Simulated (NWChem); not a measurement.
# HS: energy and gradient calculation (part 1 of 3)

System: HS, multiplicity 2.
Method: B3LYP/6-31G*, UKS (NWChem 7.3.0).

The geometry comes from this level: PBE0-D4/def2-TZVP.

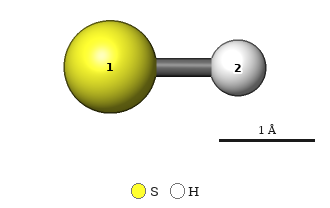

*The structure (ball-and-stick view, seen on its broad side; atoms are numbered from 1 in the order of the input).*

Bond lengths as drawn: H–S 1.35 Å.

## Input
```
start hs
memory stack 880 mb heap 220 mb global 1100 mb
charge 0

geometry units angstroms noautosym nocenter noautoz
 S      0.574560    -0.187810     0.295460
 H     -0.574560     0.187810    -0.295460
end

basis "ao basis" spherical bse
 S library 6-31G*
 H library 6-31G*
end

dft
 xc b3lyp
 mult 2
 grid xfine
 convergence energy 1e-08
 maxiter 100
 mulliken
 print medium
end

task dft gradient
```

Run on 1 thread of Intel Xeon (Granite Rapids), 12 GiB of memory available, shared host.

Command:
```bash
nwchem hs.nw > hs.out
```

## Log
```
Northwest Computational Chemistry Package (NWChem) 7.3.0
             --------------------------------------------------------

           Job information
           ---------------

    nwchem branch   = 7.3.0
    use scalapack   = T
    input           = hs.nw
    prefix          = hs.
    data base       = ./hs.db
    status          = startup
    nproc           =        1

           Memory information
           ------------------

    heap     =     28835838 doubles =      220.0 Mbytes
    stack    =    115343355 doubles =      880.0 Mbytes
    global   =    144179200 doubles =     1100.0 Mbytes (distinct from heap & stack)
    total    =    288358393 doubles =     2200.0 Mbytes
    verify   = yes
    hardfail = no

           Directory information
           ---------------------

  0 permanent = .
  0 scratch   = .

                                NWChem Input Module
                                -------------------

 Scaling coordinates for geometry "geometry" by  1.889725989
 (inverse scale =  0.529177249)

                             Geometry "geometry" -> ""
                             -------------------------

 Output coordinates in angstroms (scale by  1.889725989 to convert to a.u.)

  No.       Tag          Charge          X              Y              Z
 ---- ---------------- ---------- -------------- -------------- --------------
    1 S                   16.0000     0.57456000    -0.18781000     0.29546000
    2 H                    1.0000    -0.57456000     0.18781000    -0.29546000

      Atomic Mass
      -----------

      S                 31.972070
      H                  1.007825

 Effective nuclear repulsion energy (a.u.)       6.2920398947

            Nuclear Dipole moment (a.u.)
            ----------------------------
        X                 Y               Z
 ---------------- ---------------- ----------------
    16.2864144600    -5.3236415687     8.3750766088

            XYZ format geometry
            -------------------
     2
 geometry
 S                     0.57456000    -0.18781000     0.29546000
 H                    -0.57456000     0.18781000    -0.29546000

 ==============================================================================
                                internuclear distances
 ------------------------------------------------------------------------------
       center one      |      center two      | atomic units |  angstroms
 ------------------------------------------------------------------------------
    2 H                |   1 S                |     2.54290  |     1.34564
 ------------------------------------------------------------------------------
                         number of included internuclear distances:          1
 ==============================================================================

                      Basis "ao basis" -> "" (spherical)
                      -----
  [basis functions not shown]

 Summary of "ao basis" -> "" (spherical)
 ------------------------------------------------------------------------------
       Tag                 Description            Shells   Functions and Types
 ---------------- ------------------------------  ------  ---------------------
 S                           6-31G*                  8       18   4s3p1d
 H                           6-31G*                  2        2   2s

                                 NWChem DFT Module
                                 -----------------

 Summary of "ao basis" -> "ao basis" (spherical)
 ------------------------------------------------------------------------------
       Tag                 Description            Shells   Functions and Types
 ---------------- ------------------------------  ------  ---------------------
 S                           6-31G*                  8       18   4s3p1d
 H                           6-31G*                  2        2   2s

  Caching 1-el integrals
  itol2e modified to match energy
  convergence criterion.
  tol_rho modified to match energy
  convergence criterion.

            General Information
            -------------------
          SCF calculation type: DFT
          Wavefunction type:  spin polarized.
          No. of atoms     :     2
          No. of electrons :    17
           Alpha electrons :     9
            Beta electrons :     8
          Charge           :     0
          Spin multiplicity:     2
          Use of symmetry is: off; symmetry adaption is: off
          Maximum number of iterations: 100
          AO basis - number of functions:    20
                     number of shells:    10
          Convergence on energy requested:  1.00D-08
          Convergence on density requested:  1.00D-05
          Convergence on gradient requested:  5.00D-04

              XC Information
              --------------
                         B3LYP Method XC Potential
                     Hartree-Fock (Exact) Exchange  0.200
                        Slater Exchange Functional  0.800 local
                    Becke 1988 Exchange Functional  0.720 non-local
              Lee-Yang-Parr Correlation Functional  0.810
                  VWN I RPA Correlation Functional  0.190 local

             Grid Information
             ----------------
          Grid used for XC integration:  xfine
          Radial quadrature: Mura-Knowles
          Angular quadrature: Lebedev.
          Tag              B.-S. Rad. Rad. Pts. Rad. Cut. Ang. Pts.
          ---              ---------- --------- --------- ---------
          S                   1.00      125           7.0      1454
          H                   0.35      100           7.0      1202
          Grid pruning is: on
          Number of quadrature shells:   225
          Spatial weights used:  Erf1

          Convergence Information
          -----------------------
          Convergence aids based upon iterative change in
          total energy or number of iterations.
          Levelshifting, if invoked, occurs when the
          HOMO/LUMO gap drops below (HL_TOL):  1.00D-02
          DIIS, if invoked, will attempt to extrapolate
          using up to (NFOCK): 10 stored Fock matrices.

                    Damping( 0%)  Levelshifting(0.5)       DIIS
                  --------------- ------------------- ---------------
          dE  on:    start            ASAP                start
          dE off:    2 iters        100 iters           100 iters

      Screening Tolerance Information
      -------------------------------
          Density screening/tol_rho:  1.00D-11
          AO Gaussian exp screening on grid/accAOfunc:  18
          CD Gaussian exp screening on grid/accCDfunc:  20
          XC Gaussian exp screening on grid/accXCfunc:  20
          Schwarz screening/accCoul:  1.00D-09

      Superposition of Atomic Density Guess
      -------------------------------------

 Sum of atomic energies:        -397.95391333

      Non-variational initial energy
      ------------------------------

 Total energy =    -397.881020
 1-e energy   =    -562.227993
 2-e energy   =     158.054933
 HOMO         =      -0.300687
 LUMO         =       0.127765

   Time after variat. SCF:      0.1

     ---------------------------------------------
      Total Density - Mulliken Population Analysis
     ---------------------------------------------

    Atom       Charge   Shell Charges
 -----------   ------   -------------------------------------------------------
    1 S   16    16.23   2.00  2.00  5.98  1.37  2.79  0.55  1.52  0.02
    2 H    1     0.77   0.41  0.36

     --------------------------------------------
      Spin Density - Mulliken Population Analysis
     --------------------------------------------

    Atom       Charge   Shell Charges
 -----------   ------   -------------------------------------------------------
    1 S   16     1.00   0.00  0.00  0.00  0.00  0.61 -0.00  0.39  0.00
    2 H    1    -0.00  -0.00 -0.00
   Time prior to 1st pass:      0.1

 Grid_pts file          = ./hs.gridpts.0
 Record size in doubles =  12289        No. of grid_pts per rec  =   3070
 Max. records in memory =    119        Max. recs in file   = *********

           Memory utilization after 1st SCF pass:
           Heap Space remaining (MW):        0.00                  12
          Stack Space remaining (MW):      115.34           115343052

   convergence    iter        energy       DeltaE   RMS-Dens  Diis-err    time
 ---------------- ----- ----------------- --------- --------- ---------  ------
 d= 0,ls=0.0,diis     1   -398.7220396616 -4.05D+02  1.18D-02  2.71D-02     0.3
                                                     9.65D-03  2.36D-02
 d= 0,ls=0.0,diis     2   -398.7340814928 -1.20D-02  3.74D-03  4.17D-03     0.5
                                                     3.83D-03  3.63D-03
 d= 0,ls=0.0,diis     3   -398.7367894213 -2.71D-03  9.50D-04  3.20D-04     0.7
                                                     9.43D-04  2.31D-04
 d= 0,ls=0.0,diis     4   -398.7369807154 -1.91D-04  2.59D-04  8.89D-06     0.9
                                                     1.75D-04  4.73D-06
 d= 0,ls=0.0,diis     5   -398.7369854687 -4.75D-06  4.88D-05  6.08D-07     1.1
                                                     8.31D-05  1.35D-06
 d= 0,ls=0.0,diis     6   -398.7369862612 -7.93D-07  1.35D-05  3.10D-08     1.3
                                                     3.96D-06  2.02D-09
 d= 0,ls=0.0,diis     7   -398.7369862822 -2.09D-08  2.90D-06  4.36D-10     1.5
                                                     3.86D-06  1.43D-09
 d= 0,ls=0.0,diis     8   -398.7369862839 -1.71D-09  8.46D-07  3.35D-11     1.8
                                                     7.97D-07  1.80D-11

         Total DFT energy =     -398.736986283860
      One electron energy =     -562.772744575758
           Coulomb energy =      183.782643366754
    Exchange-Corr. energy =      -26.038924969568
 Nuclear repulsion energy =        6.292039894712

 Numeric. integr. density =       16.999999993675

     Total iterative time =      1.8s

                    DFT Final Alpha Molecular Orbital Analysis
                    ------------------------------------------

 Vector    1  Occ=1.000000D+00  E=-8.889045D+01
              MO Center=  5.7D-01, -1.9D-01,  3.0D-01, r^2= 3.6D-03
   Bfn.  Coefficient  Atom+Function         Bfn.  Coefficient  Atom+Function
  ----- ------------  ---------------      ----- ------------  ---------------
     1      0.996626  1 S  s

 Vector    2  Occ=1.000000D+00  E=-7.968257D+00
              MO Center=  5.7D-01, -1.9D-01,  2.9D-01, r^2= 7.6D-02
   Bfn.  Coefficient  Atom+Function         Bfn.  Coefficient  Atom+Function
  ----- ------------  ---------------      ----- ------------  ---------------
     2      1.026950  1 S  s                  1     -0.280893  1 S  s
     6      0.036606  1 S  s

 Vector    3  Occ=1.000000D+00  E=-5.938647D+00
              MO Center=  5.7D-01, -1.9D-01,  3.0D-01, r^2= 6.8D-02
   Bfn.  Coefficient  Atom+Function         Bfn.  Coefficient  Atom+Function
  ----- ------------  ---------------      ----- ------------  ---------------
     5      0.766275  1 S  pz                 3     -0.512745  1 S  px
     4     -0.363129  1 S  py

 Vector    4  Occ=1.000000D+00  E=-5.928911D+00
              MO Center=  5.8D-01, -1.9D-01,  3.0D-01, r^2= 6.9D-02
   Bfn.  Coefficient  Atom+Function         Bfn.  Coefficient  Atom+Function
  ----- ------------  ---------------      ----- ------------  ---------------
     3      0.846072  1 S  px                 5      0.435081  1 S  pz
     4     -0.276561  1 S  py                 7      0.026188  1 S  px

 Vector    5  Occ=1.000000D+00  E=-5.919442D+00
              MO Center=  5.7D-01, -1.9D-01,  3.0D-01, r^2= 6.8D-02
   Bfn.  Coefficient  Atom+Function         Bfn.  Coefficient  Atom+Function
  ----- ------------  ---------------      ----- ------------  ---------------
     4      0.879886  1 S  py                 5      0.453407  1 S  pz
     3      0.054455  1 S  px                 8      0.025599  1 S  py

 Vector    6  Occ=1.000000D+00  E=-7.413317D-01
              MO Center=  3.1D-01, -1.0D-01,  1.6D-01, r^2= 9.7D-01
   Bfn.  Coefficient  Atom+Function         Bfn.  Coefficient  Atom+Function
  ----- ------------  ---------------      ----- ------------  ---------------
     6      0.716107  1 S  s                  2     -0.344866  1 S  s
    10      0.257292  1 S  s                 19      0.162577  2 H  s
     7     -0.106545  1 S  px                 1      0.075941  1 S  s
    20      0.057851  2 H  s                  9     -0.054789  1 S  pz
     3      0.042871  1 S  px                 8      0.034827  1 S  py

 Vector    7  Occ=1.000000D+00  E=-4.155826D-01
              MO Center=  3.8D-01, -1.2D-01,  1.9D-01, r^2= 1.5D+00
   Bfn.  Coefficient  Atom+Function         Bfn.  Coefficient  Atom+Function
  ----- ------------  ---------------      ----- ------------  ---------------
     7      0.470959  1 S  px                20     -0.296241  2 H  s
    19     -0.279742  2 H  s                  6      0.274189  1 S  s
    10      0.268268  1 S  s                  9      0.242185  1 S  pz
     3     -0.184046  1 S  px                 8     -0.153945  1 S  py
     2     -0.128849  1 S  s                 11      0.121125  1 S  px

 Vector    8  Occ=1.000000D+00  E=-3.215425D-01
              MO Center=  5.6D-01, -1.8D-01,  2.9D-01, r^2= 1.4D+00
   Bfn.  Coefficient  Atom+Function         Bfn.  Coefficient  Atom+Function
  ----- ------------  ---------------      ----- ------------  ---------------
     9      0.574075  1 S  pz                 7     -0.384137  1 S  px
    13      0.299520  1 S  pz                 8     -0.272048  1 S  py
     5     -0.214814  1 S  pz                11     -0.200421  1 S  px
     3      0.143740  1 S  px                12     -0.141939  1 S  py
     4      0.101798  1 S  py

 Vector    9  Occ=1.000000D+00  E=-2.735287D-01
              MO Center=  5.6D-01, -1.8D-01,  2.9D-01, r^2= 1.4D+00
   Bfn.  Coefficient  Atom+Function         Bfn.  Coefficient  Atom+Function
  ----- ------------  ---------------      ----- ------------  ---------------
     8      0.633040  1 S  py                12      0.371472  1 S  py
     9      0.326207  1 S  pz                 4     -0.239452  1 S  py
    13      0.191420  1 S  pz                 5     -0.123390  1 S  pz
     7      0.039178  1 S  px

 Vector   10  Occ=0.000000D+00  E= 3.148927D-02
              MO Center=  1.0D-01, -3.3D-02,  5.2D-02, r^2= 2.6D+00
   Bfn.  Coefficient  Atom+Function         Bfn.  Coefficient  Atom+Function
  ----- ------------  ---------------      ----- ------------  ---------------
    20      1.544797  2 H  s                 11      0.840372  1 S  px
    10     -0.714750  1 S  s                 13      0.432150  1 S  pz
     7      0.411081  1 S  px                 6     -0.295617  1 S  s
    12     -0.274697  1 S  py                19      0.240417  2 H  s
     9      0.211393  1 S  pz                 3     -0.139953  1 S  px

 Vector   11  Occ=0.000000D+00  E= 2.729019D-01
              MO Center=  1.7D-01, -5.7D-02,  8.9D-02, r^2= 2.6D+00
   Bfn.  Coefficient  Atom+Function         Bfn.  Coefficient  Atom+Function
  ----- ------------  ---------------      ----- ------------  ---------------
    10      2.009164  1 S  s                  6     -1.521925  1 S  s
    11     -0.705045  1 S  px                20     -0.540005  2 H  s
    13     -0.362560  1 S  pz                 7      0.247895  1 S  px
    12      0.230463  1 S  py                19     -0.214968  2 H  s
     9      0.127477  1 S  pz                17      0.115321  1 S  d  1

 Vector   12  Occ=0.000000D+00  E= 3.264894D-01
              MO Center=  1.0D+00, -3.4D-01,  5.4D-01, r^2= 2.9D+00
   Bfn.  Coefficient  Atom+Function         Bfn.  Coefficient  Atom+Function
  ----- ------------  ---------------      ----- ------------  ---------------
    11     -0.969108  1 S  px                 7      0.885424  1 S  px
    10     -0.681645  1 S  s                  6      0.639138  1 S  s
    13     -0.498351  1 S  pz                 9      0.455318  1 S  pz
    12      0.316778  1 S  py                 8     -0.289424  1 S  py
     3     -0.216747  1 S  px                19     -0.118224  2 H  s

 Vector   13  Occ=0.000000D+00  E= 3.314439D-01
              MO Center=  5.7D-01, -1.9D-01,  2.9D-01, r^2= 3.2D+00
   Bfn.  Coefficient  Atom+Function         Bfn.  Coefficient  Atom+Function
  ----- ------------  ---------------      ----- ------------  ---------------
    13     -0.969349  1 S  pz                 9      0.896085  1 S  pz
    11      0.648630  1 S  px                 7     -0.599607  1 S  px
    12      0.459364  1 S  py                 8     -0.424645  1 S  py
     5     -0.220803  1 S  pz                 3      0.147748  1 S  px
     4      0.104636  1 S  py
```

The NWChem run behind this (2 atoms in its input) took 2.6 s on one thread of Intel Xeon 6975P-C (Granite Rapids). The machine was shared with other jobs, which can slow a run.
